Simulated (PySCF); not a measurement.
## Electronic structure of C7H5IO2Ru in real space

Input

```
{"job": {"kind": "uv", "xc": "PBE0", "basis": "def2-SVPD", "ip": true, "nstates": 10}, "charge": 0, "multiplicity": 1}
Ru    -0.040879    -0.028353    -0.717864
C     -1.219594     0.118418     1.190402
C     -0.175589     1.102509     1.173273
C      1.074212     0.420872     1.134295
C      0.809828    -0.990352     1.130512
C     -0.599835    -1.161139     1.164481
H     -2.289860     0.310530     1.230235
H     -0.310548     2.182554     1.211615
H      2.056606     0.890549     1.140143
H      1.550996    -1.787036     1.115423
H     -1.122201    -2.115635     1.120962
C      1.417287    -0.107714    -1.881545
O      2.341493    -0.155192    -2.553412
C     -0.896140     1.229744    -1.798706
O     -1.430878     2.031979    -2.413944
I     -1.199249    -1.975664    -2.179439
```

Command:

```sh
OMP_NUM_THREADS=1 python probes_run.py task.json out
```

Geometry: PBE0-D3(BJ)/def2-SVP; core potentials replace the inner electrons of Ru and I.

All numbers below come from PBE0/def2-SVPD, SCF density, gas phase, scalar-relativistic core potentials on the heavy atoms (PySCF 2.14.0).

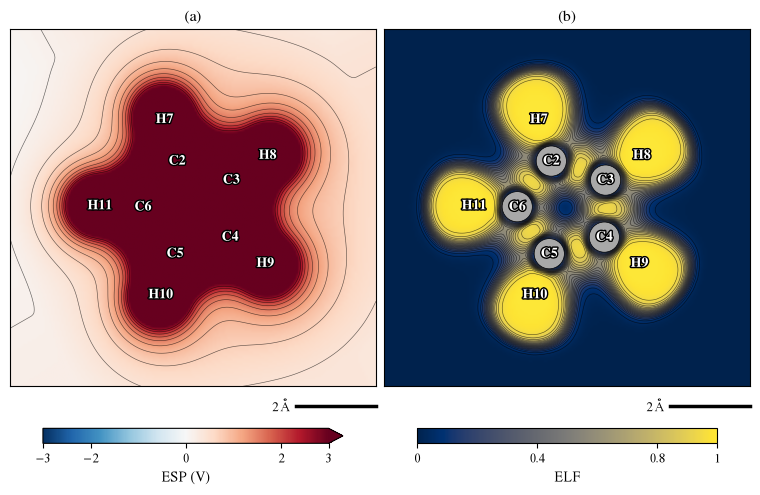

Figure 1. (a) electrostatic potential; (b) electron localisation function on the plane of atoms C2, C3 and C4. Grey discs cover the atomic cores in the ELF map.

Interpret the plot.

Answer. Atoms in the plane: C and H.
C–C (1.42 Å): the ELF peaks at about 0.95 between the atoms: localised, covalent bonding.
C–H (1.09 Å): the ELF climbs to about 1 towards the hydrogen, as it does in any bond to H (a covalent bond by its length).
The potential has no marked negative region in this plane.

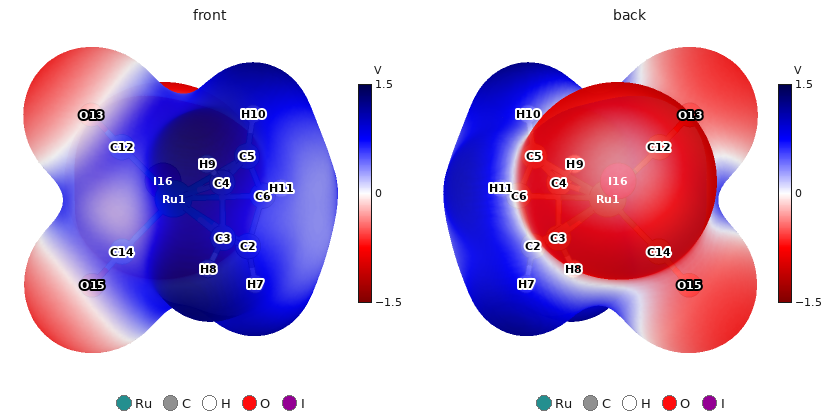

Figure 2. The molecular electrostatic potential painted on the density surface at 0.001 e/bohr³, seen from the front and from behind; the colour scale runs from red (negative) to blue (positive).

Which sites attract a positive test charge, and which a negative one?

Answer. A positive charge is drawn to the negative regions and a negative charge to the positive ones. The most negative region (about −1.0 V) lies over I16, the most positive (about +1.4 V) over H8 and H9.

How polar is the molecule by this calculation?

Answer. Its dipole moment is 5.87 D.

The TDDFT PBE0/def2-SVPD run behind this (16 atoms in its input) needed 21 min of wall time on one thread of Intel Xeon at 2.5 GHz, with a peak memory of 1.5 GiB. The host was shared, so the time is rough.
